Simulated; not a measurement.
# fcc Ni(111) / fcc Pt(111) interface: specific resistance, part 2 of 3

Wanted: 2AR for the fcc Ni(111) / fcc Pt(111) interface, at several levels.

unnamed code; plane-wave DFT, PBE, PAW files, collinear spin; ballistic transport by layer matching (Landauer), zero bias; PAW set soft_1 (the session's first sound run).

So far, spin asymmetry γ: step 3 (resistance: PBE) -0.131.

## (4) Transmission: PBE, coarse mesh, least span asked of the mesh across the current 40 Å

The same cell on a mesh a third as fine shows what a quick run would give. To save time only the energies from -0.06 to 0.06 eV are solved. The mesh is 18×18 and the cutoff, the files' own for this level, 420 eV.

This step: plane-wave DFT, PBE, PAW files, collinear spin; ballistic transport by layer matching (Landauer), zero bias; PAW set soft_1.

File input.yaml:

```yaml
crystal:
  lattice:
    - [2.6324878357, 0.0, 0.0]
    - [-1.3162439178, 2.2798013409, 0.0]
    - [0.0, 0.0, 39.0208116266]
  atoms:
    - { symbol: Ni, position: [0.0, 0.0, 0.0256273501], spin: 1.0 }
    - { symbol: Ni, position: [0.3333333333, 0.6666666667, 0.0723457577], spin: 1.0 }
    - { symbol: Ni, position: [0.6666666667, 0.3333333333, 0.1190641653], spin: 1.0 }
    - { symbol: Ni, position: [0.0, 0.0, 0.165782573], spin: 1.0 }
    - { symbol: Ni, position: [0.3333333333, 0.6666666667, 0.2125009806], spin: 1.0 }
    - { symbol: Ni, position: [0.6666666667, 0.3333333333, 0.2592193882], spin: 1.0 }
    - { symbol: Ni, position: [0.0, 0.0, 0.3059377959], spin: 1.0 }
    - { symbol: Ni, position: [0.3333333333, 0.6666666667, 0.3526562035], spin: 1.0 }
    - { symbol: Ni, position: [0.6666666667, 0.3333333333, 0.3993746111], spin: 1.0 }
    - { symbol: Pt, position: [0.0, 0.0, 0.4549301667] }
    - { symbol: Pt, position: [0.3333333333, 0.6666666667, 0.5193228702] }
    - { symbol: Pt, position: [0.6666666667, 0.3333333333, 0.5837155736] }
    - { symbol: Pt, position: [0.0, 0.0, 0.6481082771] }
    - { symbol: Pt, position: [0.3333333333, 0.6666666667, 0.7125009806] }
    - { symbol: Pt, position: [0.6666666667, 0.3333333333, 0.7768936841] }
    - { symbol: Pt, position: [0.0, 0.0, 0.8412863876] }
    - { symbol: Pt, position: [0.3333333333, 0.6666666667, 0.905679091] }
    - { symbol: Pt, position: [0.6666666667, 0.3333333333, 0.9700717945] }
magnetization:
  spin_polarized: true
kpoints:
  mp_grid: { grid: [16, 16, 1] }
hamiltonian:
  xc: pbe
  pseudopotentials: { kind: paw, paw: { folder: soft_1 } }
scf:
  occupations: { method: fermi_dirac, width: 0.1 }
output:
  transmission:
    leads: [[3, 4], [12, 13]]
    kmesh: [18, 18]
    e_range: [-0.06, 0.06]
    de: 0.04
  write_potential: true
  write_density: true
  volumetric_format: npy
```

Command:

```sh
$ dft run input.yaml --threads 4 --pin off --max-ram 15360MiB --backend cpu --events-out ev --progress --plain --runs-dir out
```

Numbers of over 12 decimals in the logs are rounded to 6 here.

Output:

```text
[...]
Crystal: 18 atoms, lattice volume = 234.185 Å³
Basis set: ecut = 420 eV, 4697 PW (Γ)
Bands: 200, of which v1, the nominal top of the filled ones, is band 162 counted from 1 (161 counted from 0)
Symmetry: 12 space group operations
[...]
k-points: 30 of 256
[...]
Starting moments: Σ|m| = 9 μB on 9 of 18 sites
[...]
SCF iter   1: F=—  HF=-165271.678185 eV  |F-HF|=—  |Δ(HF+E_count)|=         —  Δρ=1.30e-1 (↑7.88e-2 ↓1.30e-1)  dr2=3.25e3  dr2_m=1.26e1  M=1.391 μB ∫|m|=1.616 μB  β_m=0.30  ethr=3.10e-3  ⟨swp⟩=5.8  Hψ=40389  notcnv=0  defer=89
[...]
SCF iter  27: F=-165277.977907 eV  HF=-165277.977907 eV  |F-HF|=8.20e-8  |Δ(HF+E_count)|=  1.16e-10  Δρ=2.00e-6 (↑4.57e-7 ↓2.00e-6)  dr2=8.32e-8  dr2_m=1.45e-9  M=5.977 μB ∫|m|=6.701 μB  ethr=8.60e-12  ⟨swp⟩=8.9  Hψ=45620  notcnv=0
SCF 1 converged in 27 iterations: F = -165277.977907 eV  dr2 = 8.32e-8
[...]
transmission: 246 of 2442 steps passed
transmission: 489 of 2442 steps passed
[...]
transmission: 2442 of 2442 steps passed
SCF converged after 27 iterations
Magnetization: 5.9770 μB (164.9885 up, 159.0115 down)
Absolute magnetization: 6.7097 μB (∫|ρ↑−ρ↓|, with the PAW one-centre terms)
[...]
Per-site moments (μB) at R_I (Å): [(0.708409, 0.979050), (0.678572, 0.979050), (0.645908, 0.979050), (0.644403, 0.979050), (0.646547, 0.979050), (0.644403, 0.979050), (0.645908, 0.979050), (0.678572, 0.979050), (0.708409, 0.979050), (0.119021, 1.085901), (0.028550, 1.085901), (0.00292683, 1.085901), (0.000907977, 1.085901), (0.000793574, 1.085901), (0.000907977, 1.085901), (0.00292683, 1.085901), (0.028550, 1.085901), (0.119021, 1.085901)]
Free energy (F): -165277.977907 eV
[...]
Internal energy: -165277.099538 eV  (E = F + TS)
E sigma→0 (E₀):  -165277.538723 eV
Entropy (-TS):   -0.878368 eV (-48.798 meV/atom)
Fermi energy:    21.025320 eV
[...]
--- Band table (eV; the first three rows and the last of 60) ---
  k-point 0 ↑: bands = [... 158 lower, 19.9747, 20.0053, 20.1062, 20.1062, 20.1213, 20.1213, 20.3485, 20.3485, ... 34 higher]
  k-point 1 ↑: bands = [... 158 lower, 19.9876, 19.9913, 19.9956, 20.0627, 20.0810, 20.1508, 20.2834, 20.3205, ... 34 higher]
  k-point 2 ↑: bands = [... 158 lower, 19.9684, 19.9710, 19.9765, 20.0074, 20.0443, 20.1674, 20.2423, 20.2614, ... 34 higher]
  k-point 29 ↓: bands = [... 158 lower, 21.1289, 21.1382, 21.1603, 21.2430, 23.9877, 24.1979, 24.5324, 24.9271, ... 34 higher]
--- Transmission ---
  basis      : 55 plane waves across, 33 finite elements along
  points     : 37, standing for a mesh of 18 x 18
[...]
channels       : 7.160494e-1 up, 2.277778e0 down
    conductance    : none, the energies end too early or step too widely for 300 K: set another output.transmission.e_range or a lower de, or, where they end at an eighth of basis.ecutwfc, a higher one
    slowest decay  : 0.1289 /Å at (0.3889, 0.1111)
[...]
channels       : 9.907407e-1 up, 9.907407e-1 down
[...]
slowest decay  : 0.0977 /Å at (0.0000, 0.0000)
  junction   : crystal 0 to crystal 1, 8.51 to 25.85 Å
    transmission   : 5.676672e-1 up, 8.995033e-1 down
[...]
```

Wall time 2.3 min (4 threads of Arm Neoverse V2, shared host); peak memory 2.5 GiB; 9 min of CPU time.

The run finished; it serves as a test, and its numbers are not taken as the result.

## (5) Resistance: PBE, coarse mesh

This step: plane-wave DFT, PBE, PAW files, collinear spin; ballistic transport by layer matching (Landauer), zero bias; specific resistance of one interface, 1/T less the mean of the leads' 1/N; PAW set soft_1.

This step gave:

| Item | Value |
| --- | --- |
| area resistance | 0.3653 fΩ m² |
| T over the leads' mean channel count | 0.5915 |
| spin asymmetry γ | -0.1964 (R down - R up) / (R down + R up) |
| twice the interface resistance (2AR, or 2AR* for magnets) | 0.7599 fΩ m² |

2AR*, the mean of the two spins' resistances, is 0.760 fΩ m² here, against 0.744 in the first run; 59.1 % of the two leads' mean channel count pass, 59.0 % before.

## (6) Transmission: LDA

The functional changes to LDA at the same atoms, which shifts d bands against the Fermi level. To save time only the energies from -0.06 to 0.06 eV are solved. The mesh is 54×54 and the cutoff, the files' own for this level, 420 eV.

This step: plane-wave DFT, LDA, PAW files, collinear spin; ballistic transport by layer matching (Landauer), zero bias; PAW set soft_1.

Edit input.yaml of step 4 so:

```diff
@@ -29,4 +29,4 @@
 hamiltonian:
-  xc: pbe
-  pseudopotentials: { kind: paw, paw: { folder: soft_1 } }
+  xc: lda
+  pseudopotentials: { kind: paw, paw: { folder: soft_1 }, xc_functional: pbe }
 scf:
@@ -36,3 +36,3 @@
     leads: [[3, 4], [12, 13]]
-    kmesh: [18, 18]
+    kmesh: [54, 54]
     e_range: [-0.06, 0.06]
```

Output:

```text
[...]
Crystal: 18 atoms, lattice volume = 234.185 Å³
Basis set: ecut = 420 eV, 4697 PW (Γ)
Bands: 200, of which v1, the nominal top of the filled ones, is band 162 counted from 1 (161 counted from 0)
Symmetry: 12 space group operations
[...]
k-points: 30 of 256
[...]
Starting moments: Σ|m| = 9 μB on 9 of 18 sites
[...]
SCF iter   1: F=—  HF=-162170.302344 eV  |F-HF|=—  |Δ(HF+E_count)|=         —  Δρ=1.27e-1 (↑8.80e-2 ↓1.27e-1)  dr2=3.21e3  dr2_m=1.38e1  M=1.115 μB ∫|m|=1.262 μB  β_m=0.30  ethr=3.10e-3  ⟨swp⟩=5.7  Hψ=40764  notcnv=0  defer=107
[...]
SCF iter  26: F=-162174.949330 eV  HF=-162174.949330 eV  |F-HF|=3.55e-8  |Δ(HF+E_count)|=   1.54e-9  Δρ=2.08e-6 (↑5.63e-7 ↓2.08e-6)  dr2=3.65e-8  dr2_m=1.40e-9  M=5.570 μB ∫|m|=6.059 μB  ethr=6.83e-12  ⟨swp⟩=9.0  Hψ=46408  notcnv=0
SCF 1 converged in 26 iterations: F = -162174.949330 eV  dr2 = 3.65e-8
[...]
transmission: 1789 of 17886 steps passed
transmission: 3579 of 17886 steps passed
[...]
transmission: 17886 of 17886 steps passed
SCF converged after 26 iterations
Magnetization: 5.5703 μB (164.7852 up, 159.2148 down)
Absolute magnetization: 6.0647 μB (∫|ρ↑−ρ↓|, with the PAW one-centre terms)
[...]
Per-site moments (μB) at R_I (Å): [(0.643407, 0.979050), (0.630629, 0.979050), (0.601334, 0.979050), (0.597286, 0.979050), (0.598279, 0.979050), (0.597286, 0.979050), (0.601334, 0.979050), (0.630629, 0.979050), (0.643407, 0.979050), (0.098741, 1.085901), (0.021791, 1.085901), (0.00197841, 1.085901), (0.000355307, 1.085901), (0.000402597, 1.085901), (0.000355307, 1.085901), (0.00197841, 1.085901), (0.021791, 1.085901), (0.098741, 1.085901)]
Free energy (F): -162174.949330 eV
[...]
Internal energy: -162174.018899 eV  (E = F + TS)
E sigma→0 (E₀):  -162174.484115 eV
Entropy (-TS):   -0.930432 eV (-51.691 meV/atom)
Fermi energy:    20.609391 eV
[...]
--- Band table (eV; the first three rows and the last of 60) ---
  k-point 0 ↑: bands = [... 158 lower, 19.6094, 19.6125, 19.7334, 19.7334, 19.7466, 19.7466, 19.9849, 19.9849, ... 34 higher]
  k-point 1 ↑: bands = [... 158 lower, 19.6103, 19.6271, 19.6431, 19.6876, 19.7046, 19.7824, 19.9144, 19.9768, ... 34 higher]
  k-point 2 ↑: bands = [... 158 lower, 19.6025, 19.6040, 19.6085, 19.6312, 19.6808, 19.7981, 19.8792, 19.8909, ... 34 higher]
  k-point 29 ↓: bands = [... 158 lower, 20.6772, 20.6866, 20.7031, 20.7851, 23.6042, 23.8219, 24.1658, 24.5682, ... 34 higher]
--- Transmission ---
  basis      : 55 plane waves across, 33 finite elements along
  points     : 271, standing for a mesh of 54 x 54
[...]
channels       : 6.968450e-1 up, 2.271605e0 down
[...]
slowest decay  : 0.0206 /Å at (0.3148, 0.1481)
[...]
channels       : 1.017490e0 up, 1.017490e0 down
[...]
slowest decay  : 0.0240 /Å at (0.3333, 0.2593)
  junction   : crystal 0 to crystal 1, 8.51 to 25.85 Å
    transmission   : 5.832219e-1 up, 8.848844e-1 down
[...]
```

The job ended after 3.1 min (4 threads; peak memory 2.5 GiB).

Numbers from this step:

* free energy: -162174.9493 eV
* energy at zero smearing: -162174.4841 eV
* Fermi energy: 20.61 eV
* magnetization: 5.570 μB
* absolute magnetization: 6.065 μB
* step of the lead's potential: 1.8 meV
* step of the upper lead's potential: 0.4 meV

Per spin. Table of transmission, zone mean by energy, zero at the Fermi level:

```tsv
energy (eV)	T up	T down
-0.0600	0.582	0.923
-0.0200	0.583	0.885
0.0200	0.583	0.893
0.0600	0.579	0.878
```

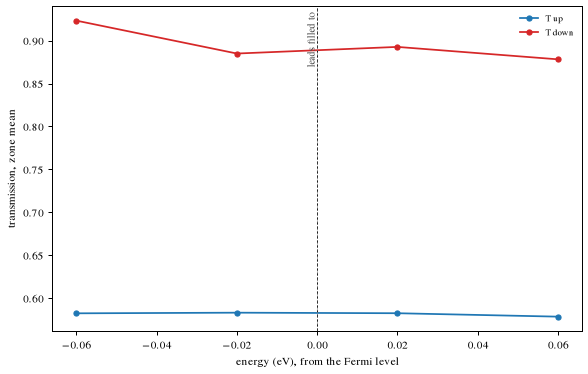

Transmission, zone mean, plotted against energy.

Nearest the Fermi level spin up passes 0.583 of 0.697 channels of the lower lead and spin down 0.885 of 2.27.

## (7) Resistance: LDA

This step: plane-wave DFT, LDA, PAW files, collinear spin; ballistic transport by layer matching (Landauer), zero bias; specific resistance of one interface, 1/T less the mean of the leads' 1/N; PAW set soft_1.

This step gave:

| Item | Value |
| --- | --- |
| area resistance | 0.3597 fΩ m² |
| T over the leads' mean channel count | 0.5832 |
| spin asymmetry γ | -0.1133 (R down - R up) / (R down + R up) |
| twice the interface resistance (2AR, or 2AR* for magnets) | 0.7287 fΩ m² |

2AR*, the mean of the two spins' resistances, is 0.729 fΩ m² here, against 0.744 in the first run; 58.3 % of the two leads' mean channel count pass, 59.0 % before.

## (8) Transmission: r2SCAN, cutoff 500 eV

The same with r2SCAN, the dearer rung. To save time only the energies from -0.06 to 0.06 eV are solved. The mesh is 54×54 and the cutoff, the files' own for this level, 500 eV.

This step: plane-wave DFT, r2SCAN, PAW files, collinear spin; ballistic transport by layer matching (Landauer), zero bias; PAW set soft_1.

Edit input.yaml of step 6 so:

```diff
@@ -29,4 +29,4 @@
 hamiltonian:
-  xc: lda
-  pseudopotentials: { kind: paw, paw: { folder: soft_1 }, xc_functional: pbe }
+  xc: r2scan
+  pseudopotentials: { kind: paw, paw: { folder: soft_1 } }
 scf:
```

Output:

```text
[...]
Crystal: 18 atoms, lattice volume = 234.185 Å³
Basis set: ecut = 500 eV, 5963 PW (Γ), exchange–correlation on 80×80×1152 points (64 copies of the dense FFT grid, shifted against one another)
Bands: 200, of which v1, the nominal top of the filled ones, is band 162 counted from 1 (161 counted from 0)
Symmetry: 12 space group operations
[...]
k-points: 30 of 256
[...]
Starting moments: Σ|m| = 9 μB on 9 of 18 sites
[...]
SCF iter   1: F=—  HF=-165439.968750 eV  |F-HF|=—  |Δ(HF+E_count)|=         —  Δρ=7.75e-2 (↑5.51e-2 ↓7.75e-2)  dr2=2.32e3  dr2_τ=8.60e-1  dr2_m=9.16e-1  M=5.858 μB ∫|m|=6.534 μB  β_m=0.86  ethr=3.10e-3  ⟨swp⟩=5.5  Hψ=40315  notcnv=0  defer=117
[...]
SCF iter  33: F=-165450.223857 eV  HF=-165450.223857 eV  |F-HF|=4.55e-8  |Δ(HF+E_count)|=  6.98e-10  Δρ=1.21e-6 (↑5.02e-7 ↓1.21e-6)  dr2=4.76e-8  dr2_τ=1.98e-11  dr2_m=3.35e-10  M=7.229 μB ∫|m|=8.685 μB  ethr=5.53e-12  ⟨swp⟩=7.9  Hψ=43189  notcnv=0
SCF 1 converged in 33 iterations: F = -165450.223857 eV  dr2 = 4.76e-8
[...]
transmission: 1904 of 18970 steps passed
transmission: 3794 of 18970 steps passed
[...]
transmission: 18970 of 18970 steps passed
this state was not tested for a lower state beside it, because the mixer in use, unlike msr1, does not test its closes by its own steps (another_mixer; see scf.mixing.algorithm and scf.lower_state_search)
SCF converged after 33 iterations
Magnetization: 7.2287 μB (165.6144 up, 158.3856 down)
Absolute magnetization: 8.7008 μB (∫|ρ↑−ρ↓|, with the PAW one-centre terms)
[...]
Per-site moments (μB) at R_I (Å): [(0.926988, 0.979050), (0.793315, 0.979050), (0.786287, 0.979050), (0.792004, 0.979050), (0.793400, 0.979050), (0.792004, 0.979050), (0.786287, 0.979050), (0.793315, 0.979050), (0.926988, 0.979050), (0.182960, 1.085901), (0.044077, 1.085901), (0.00420036, 1.085901), (0.00277881, 1.085901), (0.002207, 1.085901), (0.00277881, 1.085901), (0.00420036, 1.085901), (0.044077, 1.085901), (0.182960, 1.085901)]
Free energy (F): -165450.223857 eV
[...]
Internal energy: -165449.545194 eV  (E = F + TS)
E sigma→0 (E₀):  -165449.884526 eV
Entropy (-TS):   -0.678663 eV (-37.703 meV/atom)
Fermi energy:    20.853328 eV
[...]
--- Band table (eV; the first three rows and the last of 60) ---
  k-point 0 ↑: bands = [... 158 lower, 19.6028, 19.7037, 19.7037, 19.7353, 19.7353, 19.7531, 19.8729, 19.8729, ... 34 higher]
  k-point 1 ↑: bands = [... 158 lower, 19.5165, 19.5409, 19.6199, 19.6602, 19.6963, 19.7281, 19.7312, 19.8428, ... 34 higher]
  k-point 2 ↑: bands = [... 158 lower, 19.4751, 19.4754, 19.4899, 19.5249, 19.6116, 19.7167, 19.7919, 19.8254, ... 34 higher]
  k-point 29 ↓: bands = [... 158 lower, 21.1249, 21.1744, 21.2186, 21.2700, 23.8697, 24.0634, 24.3775, 24.7672, ... 34 higher]
--- Transmission ---
  basis      : 61 plane waves across, 35 finite elements along
  points     : 271, standing for a mesh of 54 x 54
[...]
channels       : 7.688615e-1 up, 1.793210e0 down
[...]
slowest decay  : 0.0193 /Å at (0.3889, 0.2037)
[...]
channels       : 1.021605e0 up, 1.023663e0 down
[...]
slowest decay  : 0.0084 /Å at (0.2963, 0.2963)
  junction   : crystal 0 to crystal 1, 8.51 to 25.85 Å
    transmission   : 5.391209e-1 up, 5.767532e-1 down
[...]
```

It took 6.7 min on 4 threads; peak memory 3.5 GiB.

This step gave:

```yaml
free_energy: -165450.2239 eV
energy_at_zero_smearing: -165449.8845 eV
fermi_energy: 20.85 eV
magnetization: 7.229 μB
absolute_magnetization: 8.701 μB
step_of_the_lead_s_potential: 2.8 meV
step_of_the_upper_lead_s_potential: 1.4 meV
```

Per spin. The transmission, zone mean by energy, zero at the Fermi level:

```tsv
energy (eV)	T up	T down
-0.0600	0.545	0.574
-0.0200	0.539	0.577
0.0200	0.532	0.591
0.0600	0.527	0.623
```

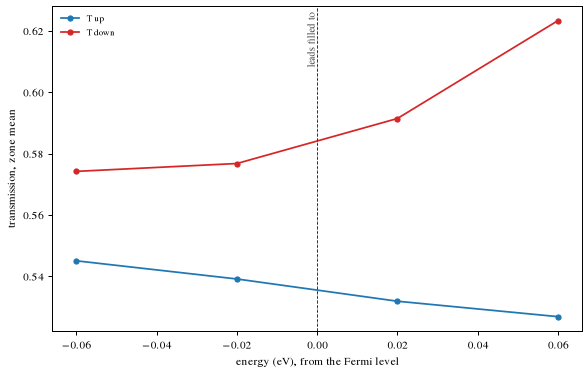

Transmission, zone mean against energy.

Nearest the Fermi level spin up passes 0.539 of 0.769 channels of the lower lead and spin down 0.577 of 1.79.

## (9) Resistance: r2SCAN

This step: plane-wave DFT, r2SCAN, PAW files, collinear spin; ballistic transport by layer matching (Landauer), zero bias; specific resistance of one interface, 1/T less the mean of the leads' 1/N; PAW set soft_1.

Numbers from this step:

```
area resistance                                           : 0.6325 fΩ m²
T over the leads' mean channel count                      : 0.4841
spin asymmetry γ                                          : 0.1205 (R down - R up) / (R down + R up)
twice the interface resistance (2AR, or 2AR* for magnets) : 1.284 fΩ m²
```

2AR*, the mean of the two spins' resistances, is 1.28 fΩ m² here, against 0.744 in the first run; 48.4 % of the two leads' mean channel count pass, 59.0 % before.

(Part 2 of 3 ends here.)

[Logs are printed without paths, hosts, clocks, repeated set-up lines and the standing remarks that a program may print on its own settings, such as how far it seeks lower states.]

[Hosts, paths, dates, database ids (printed as entryN), source tags and the programs' standing remarks are cut or masked in the printed files.]
